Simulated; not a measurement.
## Geometry relaxation of CH6FNSi

The run: geometry relaxation of CH6FNSi, SMILES NC(F)[SiH3]. Method and program: HF/STO-3G, RHF.

The geometry comes from this level: PBE0-D4/def2-TZVP. Figures and captions count atoms from 1; the log counts them from 0 in places.

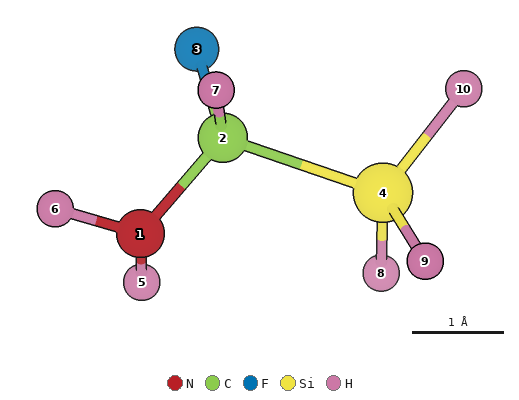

The structure as given in the input (ball-and-stick view, seen at a tilt; atoms are numbered from 1 in the order of the input).

Input file
```yaml
crystal:
  periodic: [false, false, false]
  atoms:
    - {symbol: "N", position_ang: [-0.709300, 1.106200, -0.683700]}
    - {symbol: C, position_ang: [0.455500, 0.478500, -0.215300]}
    - {symbol: F, position_ang: [1.309800, 0.039200, -1.266300]}
    - {symbol: Si, position_ang: [0.043500, -1.040200, 0.858700]}
    - {symbol: H, position_ang: [-1.314600, 0.492200, -1.210300]}
    - {symbol: H, position_ang: [-0.533600, 1.953500, -1.206700]}
    - {symbol: H, position_ang: [1.050900, 1.206200, 0.345400]}
    - {symbol: H, position_ang: [-0.942300, -1.872100, 0.117600]}
    - {symbol: H, position_ang: [-0.551100, -0.588800, 2.142400]}
    - {symbol: H, position_ang: [1.274200, -1.825900, 1.121100]}
basis:
  gaussian: {orbitals: STO-3G}
hamiltonian: {xc: hf}
relax: {f_tol: 0.002}
output: {orbitals: {seedname: orbitals}}
```

Machine: 1 thread of AMD EPYC (Zen 5), 16 GiB of memory available, shared host.

Run as:
```bash
dft run molecule.yaml --threads 1 --pin off --max-ram 3480MiB --events-out events.jsonl --progress --plain --runs-dir runs
```

What the program printed
```
The last accepted step is kept in runs//last_step.txt (removed where the run ends without a failure and the disk answers)
Functional definition: HF
  name "HF"
  exchange = exact_x
  correlation = 0
431 factors; integrals over basis functions are off by at most 1.1e-5 eV
mean field evaluation 1: about -13011.5088 eV, gradient 2.4e1 eV
mean field evaluation 2: about -13011.6649 eV, gradient 2.4e1 eV
mean field evaluation 4: about -13014.0253 eV, gradient 1.6e0 eV
mean field evaluation 8: about -13014.0390 eV, gradient 1.7e-5 eV
mean field -13014.03895242 eV, -478.2571102689 hartree, gradient 8.2e-6 eV, S^2 0.000000; 0 other end points of the search recorded, 0 dependent functions left out
the calculation of the forces begins
reference -13014.03895242 eV, -478.2571102689 hartree; 21, 21 occupied and 9, 9 virtual orbitals, 431 factors
relax step   1: F+E_penalty+E_count = -13014.03895242 eV  Δ(F+E_penalty+E_count) = +0.000e0 eV  max|allowed force component| = 3.362e0 eV/Å  Δτ_max = 0.0000 Å  (25 SCF iters, accepted)
these checks for a lower state are left out or cut short: starts, cluster_reference, orbital_swaps, neighbouring_geometries, increment
431 factors; integrals over basis functions are off by at most 1.2e-5 eV
mean field evaluation 16: about -13014.3648 eV, gradient 3.4e-4 eV
mean field -13014.36480690 eV, -478.2690852003 hartree, gradient 5.6e-6 eV, S^2 0.000000; 0 other end points of the search recorded, 0 dependent functions left out
the calculation of the forces begins
reference -13014.36480690 eV, -478.2690852003 hartree; 21, 21 occupied and 9, 9 virtual orbitals, 431 factors
relax step   2: F+E_penalty+E_count = -13014.36480690 eV  Δ(F+E_penalty+E_count) = -3.259e-1 eV  max|allowed force component| = 1.275e0 eV/Å  Δτ_max = 0.0826 Å  (24 SCF iters, accepted)
these checks for a lower state are left out or cut short: starts, cluster_reference, orbital_swaps, neighbouring_geometries, increment
431 factors; integrals over basis functions are off by at most 1.4e-5 eV
mean field -13014.41401038 eV, -478.2708933947 hartree, gradient 2.0e-5 eV, S^2 0.000000; 0 other end points of the search recorded, 0 dependent functions left out
the calculation of the forces begins
reference -13014.41401038 eV, -478.2708933947 hartree; 21, 21 occupied and 9, 9 virtual orbitals, 431 factors
relax step   3: F+E_penalty+E_count = -13014.41401038 eV  Δ(F+E_penalty+E_count) = -4.920e-2 eV  max|allowed force component| = 3.625e-1 eV/Å  Δτ_max = 0.0372 Å  (23 SCF iters, accepted)
these checks for a lower state are left out or cut short: starts, cluster_reference, orbital_swaps, neighbouring_geometries, increment
431 factors; integrals over basis functions are off by at most 1.4e-5 eV
mean field evaluation 32: about -13014.4219 eV, gradient 2.0e-5 eV
mean field -13014.42186344 eV, -478.2711819893 hartree, gradient 2.0e-5 eV, S^2 0.000000; 0 other end points of the search recorded, 0 dependent functions left out
the calculation of the forces begins
reference -13014.42186344 eV, -478.2711819893 hartree; 21, 21 occupied and 9, 9 virtual orbitals, 431 factors
relax step   4: F+E_penalty+E_count = -13014.42186344 eV  Δ(F+E_penalty+E_count) = -7.853e-3 eV  max|allowed force component| = 1.764e-1 eV/Å  Δτ_max = 0.0413 Å  (23 SCF iters, accepted)
these checks for a lower state are left out or cut short: starts, cluster_reference, orbital_swaps, neighbouring_geometries, increment
431 factors; integrals over basis functions are off by at most 1.4e-5 eV
mean field -13014.42410566 eV, -478.2712643896 hartree, gradient 1.8e-5 eV, S^2 0.000000; 0 other end points of the search recorded, 0 dependent functions left out
the calculation of the forces begins
reference -13014.42410566 eV, -478.2712643896 hartree; 21, 21 occupied and 9, 9 virtual orbitals, 431 factors
relax step   5: F+E_penalty+E_count = -13014.42410566 eV  Δ(F+E_penalty+E_count) = -2.242e-3 eV  max|allowed force component| = 3.655e-2 eV/Å  Δτ_max = 0.0103 Å  (24 SCF iters, accepted)
these checks for a lower state are left out or cut short: starts, cluster_reference, orbital_swaps, neighbouring_geometries, increment
431 factors; integrals over basis functions are off by at most 1.4e-5 eV
mean field -13014.42421638 eV, -478.2712684583 hartree, gradient 1.8e-5 eV, S^2 0.000000; 0 other end points of the search recorded, 0 dependent functions left out
the calculation of the forces begins
reference -13014.42421638 eV, -478.2712684583 hartree; 21, 21 occupied and 9, 9 virtual orbitals, 431 factors
relax step   6: F+E_penalty+E_count = -13014.42421638 eV  Δ(F+E_penalty+E_count) = -1.107e-4 eV  max|allowed force component| = 1.101e-2 eV/Å  Δτ_max = 0.0040 Å  (25 SCF iters, accepted)
these checks for a lower state are left out or cut short: starts, cluster_reference, orbital_swaps, neighbouring_geometries, increment
431 factors; integrals over basis functions are off by at most 1.4e-5 eV
mean field -13014.42427849 eV, -478.2712707410 hartree, gradient 1.8e-5 eV, S^2 0.000000; 0 other end points of the search recorded, 0 dependent functions left out
the calculation of the forces begins
reference -13014.42427849 eV, -478.2712707410 hartree; 21, 21 occupied and 9, 9 virtual orbitals, 431 factors
relax step   7: F+E_penalty+E_count = -13014.42427849 eV  Δ(F+E_penalty+E_count) = -6.212e-5 eV  max|allowed force component| = 1.467e-2 eV/Å  Δτ_max = 0.0095 Å  (24 SCF iters, accepted)
these checks for a lower state are left out or cut short: starts, cluster_reference, orbital_swaps, neighbouring_geometries, increment
431 factors; integrals over basis functions are off by at most 1.4e-5 eV
mean field -13014.42431565 eV, -478.2712721067 hartree, gradient 1.8e-5 eV, S^2 0.000000; 0 other end points of the search recorded, 0 dependent functions left out
the calculation of the forces begins
reference -13014.42431565 eV, -478.2712721067 hartree; 21, 21 occupied and 9, 9 virtual orbitals, 431 factors
relax step   8: F+E_penalty+E_count = -13014.42431565 eV  Δ(F+E_penalty+E_count) = -3.716e-5 eV  max|allowed force component| = 4.666e-3 eV/Å  Δτ_max = 0.0043 Å  (25 SCF iters, accepted)
these checks for a lower state are left out or cut short: starts, cluster_reference, orbital_swaps, neighbouring_geometries, increment
431 factors; integrals over basis functions are off by at most 1.4e-5 eV
mean field evaluation 64: about -13014.4243 eV, gradient 1.4e-4 eV
mean field -13014.42434578 eV, -478.2712732136 hartree, gradient 1.8e-5 eV, S^2 0.000000; 0 other end points of the search recorded, 0 dependent functions left out
the calculation of the forces begins
reference -13014.42434578 eV, -478.2712732136 hartree; 21, 21 occupied and 9, 9 virtual orbitals, 431 factors
relax step   9: F+E_penalty+E_count = -13014.42434578 eV  Δ(F+E_penalty+E_count) = -3.012e-5 eV  max|allowed force component| = 5.425e-3 eV/Å  Δτ_max = 0.0086 Å  (24 SCF iters, accepted)
these checks for a lower state are left out or cut short: starts, cluster_reference, orbital_swaps, neighbouring_geometries, increment
431 factors; integrals over basis functions are off by at most 1.3e-5 eV
mean field -13014.42435191 eV, -478.2712734391 hartree, gradient 1.8e-5 eV, S^2 0.000000; 0 other end points of the search recorded, 0 dependent functions left out
the calculation of the forces begins
reference -13014.42435191 eV, -478.2712734391 hartree; 21, 21 occupied and 9, 9 virtual orbitals, 431 factors
relax step  10: F+E_penalty+E_count = -13014.42435191 eV  Δ(F+E_penalty+E_count) = -6.136e-6 eV  max|allowed force component| = 2.437e-3 eV/Å  Δτ_max = 0.0037 Å  (25 SCF iters, accepted)
these checks for a lower state are left out or cut short: starts, cluster_reference, orbital_swaps, neighbouring_geometries, increment
431 factors; integrals over basis functions are off by at most 1.3e-5 eV
mean field -13014.42435304 eV, -478.2712734807 hartree, gradient 1.8e-5 eV, S^2 0.000000; 0 other end points of the search recorded, 0 dependent functions left out
the calculation of the forces begins
reference -13014.42435304 eV, -478.2712734807 hartree; 21, 21 occupied and 9, 9 virtual orbitals, 431 factors
relax step  11: F+E_penalty+E_count = -13014.42435304 eV  Δ(F+E_penalty+E_count) = -1.132e-6 eV  max|allowed force component| = 7.672e-4 eV/Å  Δτ_max = 0.0016 Å  (24 SCF iters, accepted)
431 factors; integrals over basis functions are off by at most 1.3e-5 eV
mean field evaluation 96: about -13014.4244 eV, gradient 1.9e-5 eV
```

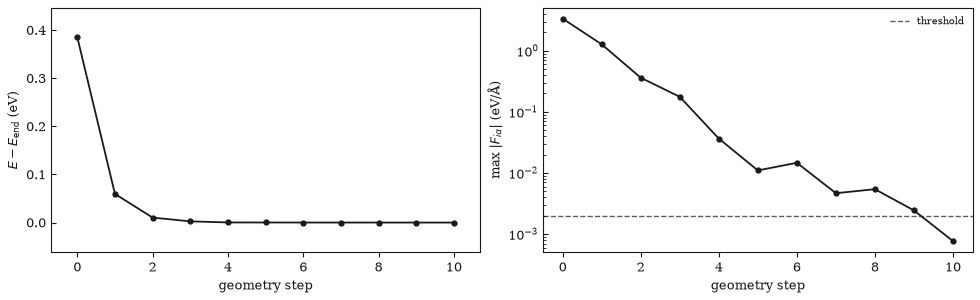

Progress of the relaxation, step by step (the first geometry is step 0 here and step 1 in the log).

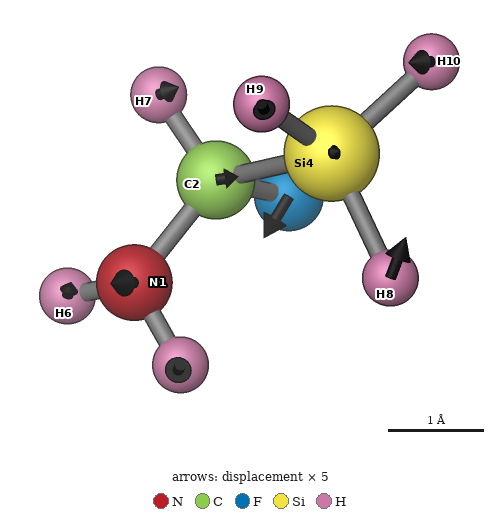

The starting structure with the displacements as black arrows, magnified 5 times (ball-and-stick view, seen at a tilt). The two geometries are laid on each other by the best rigid fit. The atom that moves furthest after the best rigid fit is F3 (0.10 Å). By element the largest moves are F 0.10 Å, H 0.09 Å, N 0.08 Å, C 0.05 Å, Si 0.03 Å. Among the contacts that change: N1–C2 1.404 → 1.487 Å, Si4–H8 1.488 → 1.422 Å, Si4–H10 1.484 → 1.422 Å, C2–F3 1.424 → 1.394 Å. Among the angles that change: C2–N1–H5 113.5° → 108.0°, H5–N1–H6 110.1° → 104.6°, F3–C2–Si4 107.5° → 112.6°. After 10 geometry steps the energy has fallen by 0.385 eV. The largest force component goes from 3.4 to 0.00077 eV/Å. (Atoms are counted from 1 in the order of the input.)

```
mean field -13014.42435304 eV, -478.2712734807 hartree, gradient 1.8e-5 eV, S^2 0.000000; 1 other end points of the search recorded, 0 dependent functions left out
the calculation of the forces begins
reference -13014.42435304 eV, -478.2712734807 hartree; 21, 21 occupied and 9, 9 virtual orbitals, 431 factors
Total energy: -13014.42435304 eV, -478.2712734807 hartree
Atom 0 at    -0.767443     1.137060    -0.632757 Å, force     0.000480     0.000034    -0.000234 eV/Å
Atom 1 at     0.474834     0.433626    -0.216697 Å, force    -0.000346    -0.000347     0.000270 eV/Å
Atom 2 at     1.238480     0.082928    -1.328549 Å, force    -0.000070     0.000167    -0.000046 eV/Å
Atom 3 at     0.042155    -1.061138     0.872694 Å, force     0.000767     0.000386    -0.000709 eV/Å
Atom 4 at    -1.278030     0.522221    -1.287324 Å, force     0.000064     0.000006     0.000120 eV/Å
Atom 5 at    -0.495948     1.955088    -1.202555 Å, force    -0.000039     0.000201    -0.000043 eV/Å
Atom 6 at     1.055236     1.158886     0.372954 Å, force    -0.000187     0.000257    -0.000278 eV/Å
Atom 7 at    -0.878926    -1.896794     0.182827 Å, force    -0.000363    -0.000019     0.000415 eV/Å
Atom 8 at    -0.536186    -0.591916     2.083440 Å, force    -0.000198    -0.000541     0.000131 eV/Å
Atom 9 at     1.228829    -1.791160     1.158866 Å, force    -0.000108    -0.000144     0.000374 eV/Å
Dipole moment:     0.014894    -0.062863    -0.021119 e Å
```

Trajectory as extended XYZ (Å, eV, eV/Å), 10 of the 11 frames kept, from step=1 to step=11
```
10
Properties=species:S:1:pos:R:3:forces:R:3 step=1 energy=-13014.03895
N    -0.7093    1.1062   -0.6837   -2.2935   1.3763   0.2923
C     0.4555    0.4785   -0.2153    3.3618  -2.3465   0.0435
F     1.3098    0.0392   -1.2663   -0.6569   0.4354   0.4521
Si    0.0435   -1.0402    0.8587   -0.5891  -1.0776   0.9783
H    -1.3146    0.4922   -1.2103   -0.3564  -0.4075  -0.6019
H    -0.5336    1.9535   -1.2067    0.1620   0.5144  -0.6032
H     1.0509    1.2062    0.3454   -0.1230   0.2256   0.2968
H    -0.9423   -1.8721    0.1176    1.1745   0.9350   0.8878
H    -0.5511   -0.5888    2.1424    0.6891  -0.5536  -1.4423
H     1.2742   -1.8259    1.1211   -1.3686   0.8986  -0.3036
10
Properties=species:S:1:pos:R:3:forces:R:3 step=2 energy=-13014.36481
N    -0.7301    1.1188   -0.6784   -1.0612   0.5479   0.4009
C     0.4712    0.4445   -0.2193    1.2747  -0.6294  -0.2219
F     1.3007    0.0653   -1.2941   -0.4140   0.1508   0.4227
Si    0.0373   -1.0486    0.8753    0.0220   0.0330  -0.1937
H    -1.3210    0.5108   -1.2530    0.1060  -0.1142  -0.2409
H    -0.5222    1.9641   -1.2182    0.1857  -0.0043  -0.2375
H     1.0436    1.1706    0.3774   -0.0791   0.0766  -0.0069
H    -0.8934   -1.8607    0.1831   -0.1393  -0.1258  -0.0756
H    -0.5204   -0.6250    2.1062   -0.0592   0.1543   0.1112
H     1.2172   -1.7910    1.1238    0.1642  -0.0889   0.0417
10
Properties=species:S:1:pos:R:3:forces:R:3 step=3 energy=-13014.41401
N    -0.7530    1.1288   -0.6524   -0.3625   0.1573   0.1881
C     0.4764    0.4408   -0.2100    0.2746  -0.1727  -0.1223
F     1.2766    0.0802   -1.2961   -0.0695   0.0645   0.0013
Si    0.0391   -1.0621    0.8671    0.0421   0.2286  -0.0009
H    -1.2989    0.5097   -1.2688    0.0956  -0.0417  -0.0851
H    -0.5080    1.9506   -1.2229    0.0976  -0.0215  -0.0814
H     1.0421    1.1740    0.3855   -0.0350  -0.0359   0.0204
H    -0.8996   -1.8781    0.1892   -0.1043  -0.0916  -0.0982
H    -0.5122   -0.5951    2.0856   -0.0670   0.0173   0.1410
H     1.2205   -1.8000    1.1258    0.1284  -0.1044   0.0372
10
Properties=species:S:1:pos:R:3:forces:R:3 step=4 energy=-13014.42186
N    -0.7728    1.1342   -0.6379    0.0758  -0.1362  -0.1764
C     0.4739    0.4344   -0.2163   -0.0731   0.1489   0.1689
F     1.2521    0.1012   -1.3220   -0.0218  -0.0338   0.0079
Si    0.0430   -1.0580    0.8769   -0.0249  -0.0925  -0.0875
H    -1.2713    0.5120   -1.2992    0.0213   0.0643   0.0921
H    -0.4936    1.9446   -1.2175   -0.0264   0.0017   0.0515
H     1.0380    1.1617    0.3870    0.0381   0.0138  -0.0527
H    -0.8970   -1.8763    0.1914   -0.0032  -0.0151   0.0241
H    -0.5131   -0.5976    2.1020    0.0130   0.0322  -0.0300
H     1.2237   -1.8073    1.1386    0.0011   0.0165   0.0021
10
Properties=species:S:1:pos:R:3:forces:R:3 step=5 energy=-13014.42411
N    -0.7692    1.1315   -0.6401    0.0211   0.0268   0.0053
C     0.4753    0.4390   -0.2109   -0.0365  -0.0140  -0.0266
F     1.2514    0.0952   -1.3160    0.0127  -0.0066  -0.0031
Si    0.0409   -1.0602    0.8721    0.0157  -0.0022   0.0236
H    -1.2716    0.5092   -1.2939    0.0042  -0.0067  -0.0019
H    -0.4978    1.9466   -1.2146   -0.0091  -0.0036   0.0111
H     1.0445    1.1690    0.3840   -0.0087  -0.0062   0.0013
H    -0.8995   -1.8820    0.1913    0.0060   0.0114  -0.0065
H    -0.5142   -0.5939    2.0949   -0.0021  -0.0017  -0.0034
H     1.2233   -1.8056    1.1361   -0.0032   0.0029   0.0002
10
Properties=species:S:1:pos:R:3:forces:R:3 step=7 energy=-13014.42428
N    -0.7694    1.1325   -0.6387   -0.0041   0.0147  -0.0068
C     0.4733    0.4351   -0.2142   -0.0011  -0.0043  -0.0046
F     1.2459    0.0879   -1.3210   -0.0010  -0.0009   0.0012
Si    0.0418   -1.0612    0.8738    0.0032   0.0045  -0.0024
H    -1.2717    0.5176   -1.2996    0.0054  -0.0089   0.0079
H    -0.4974    1.9536   -1.2040   -0.0016   0.0003   0.0037
H     1.0462    1.1637    0.3786    0.0009  -0.0016   0.0010
H    -0.8917   -1.8887    0.1909    0.0024  -0.0022  -0.0022
H    -0.5213   -0.5930    2.0921   -0.0002   0.0005   0.0003
H     1.2274   -1.7987    1.1449   -0.0039  -0.0020   0.0020
10
Properties=species:S:1:pos:R:3:forces:R:3 step=8 energy=-13014.42432
N    -0.7691    1.1336   -0.6372    0.0002   0.0047  -0.0044
C     0.4738    0.4350   -0.2149   -0.0006  -0.0037  -0.0006
F     1.2441    0.0868   -1.3229   -0.0010   0.0012   0.0002
Si    0.0419   -1.0609    0.8734    0.0010  -0.0024   0.0017
H    -1.2727    0.5182   -1.2967    0.0015  -0.0023   0.0044
H    -0.4975    1.9542   -1.2034   -0.0014  -0.0004   0.0011
H     1.0484    1.1628    0.3772    0.0012  -0.0010   0.0001
H    -0.8885   -1.8907    0.1889    0.0004   0.0015  -0.0017
H    -0.5246   -0.5925    2.0901   -0.0010   0.0005  -0.0012
H     1.2271   -1.7977    1.1485   -0.0003   0.0019   0.0004
10
Properties=species:S:1:pos:R:3:forces:R:3 step=9 energy=-13014.42435
N    -0.7682    1.1355   -0.6342    0.0054  -0.0029   0.0020
C     0.4748    0.4342   -0.2161   -0.0031  -0.0007   0.0010
F     1.2405    0.0843   -1.3267    0.0001   0.0018   0.0001
Si    0.0421   -1.0609    0.8729    0.0001  -0.0012   0.0011
H    -1.2754    0.5199   -1.2906   -0.0022   0.0035  -0.0010
H    -0.4972    1.9549   -1.2023   -0.0006  -0.0015  -0.0018
H     1.0531    1.1605    0.3744   -0.0002   0.0000  -0.0010
H    -0.8827   -1.8940    0.1846    0.0011   0.0012   0.0012
H    -0.5320   -0.5917    2.0858    0.0001  -0.0013  -0.0017
H     1.2279   -1.7938    1.1551   -0.0007   0.0010   0.0002
10
Properties=species:S:1:pos:R:3:forces:R:3 step=10 energy=-13014.42435
N    -0.7676    1.1366   -0.6331    0.0007  -0.0024   0.0010
C     0.4749    0.4338   -0.2166   -0.0004   0.0012   0.0004
F     1.2389    0.0833   -1.3283    0.0006  -0.0001  -0.0002
Si    0.0422   -1.0610    0.8727   -0.0005  -0.0017   0.0012
H    -1.2771    0.5216   -1.2884   -0.0016   0.0018  -0.0006
H    -0.4965    1.9552   -1.2022    0.0006  -0.0005  -0.0008
H     1.0548    1.1594    0.3731    0.0000  -0.0001   0.0003
H    -0.8799   -1.8961    0.1834    0.0003   0.0007   0.0000
H    -0.5352   -0.5919    2.0840    0.0001   0.0002  -0.0007
H     1.2285   -1.7920    1.1582    0.0002   0.0010  -0.0006
10
Properties=species:S:1:pos:R:3:forces:R:3 step=11 energy=-13014.42435
N    -0.7674    1.1371   -0.6328    0.0005   0.0000  -0.0002
C     0.4748    0.4336   -0.2167   -0.0003  -0.0003   0.0003
F     1.2385    0.0829   -1.3285   -0.0001   0.0002   0.0000
Si    0.0422   -1.0611    0.8727    0.0008   0.0004  -0.0007
H    -1.2780    0.5222   -1.2873    0.0001   0.0000   0.0001
H    -0.4959    1.9551   -1.2026    0.0000   0.0002   0.0000
H     1.0552    1.1589    0.3730   -0.0002   0.0003  -0.0003
H    -0.8789   -1.8968    0.1828   -0.0004   0.0000   0.0004
H    -0.5362   -0.5919    2.0834   -0.0002  -0.0005   0.0001
H     1.2288   -1.7912    1.1589   -0.0001  -0.0001   0.0004
```

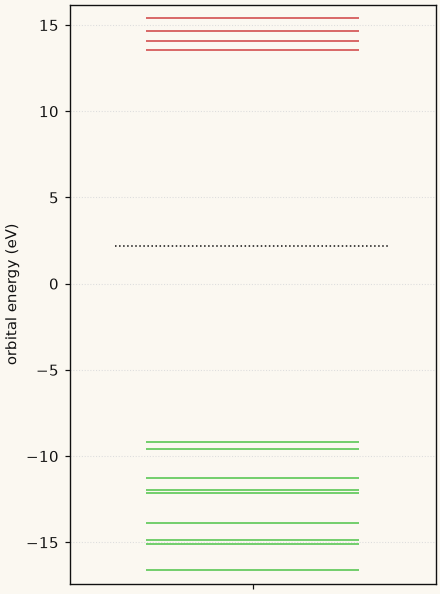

Orbital energies near the frontier; the dotted line parts filled from empty levels, and levels within 0.02 eV of each other stand side by side. Highest filled −9.17 eV, lowest empty 13.55 eV, 22.72 eV apart.

Key numbers

```csv
quantity,value
outcome,converged
total energy,−478.271273 hartree
basis functions,30
largest force,0.001 eV/Å
SCF solution under orbital rotations,stable
HOMO,−9.17 eV
LUMO,13.55 eV
dipole moment,0.33 D
wall time,4.8 s
peak memory,0.14 GiB
```
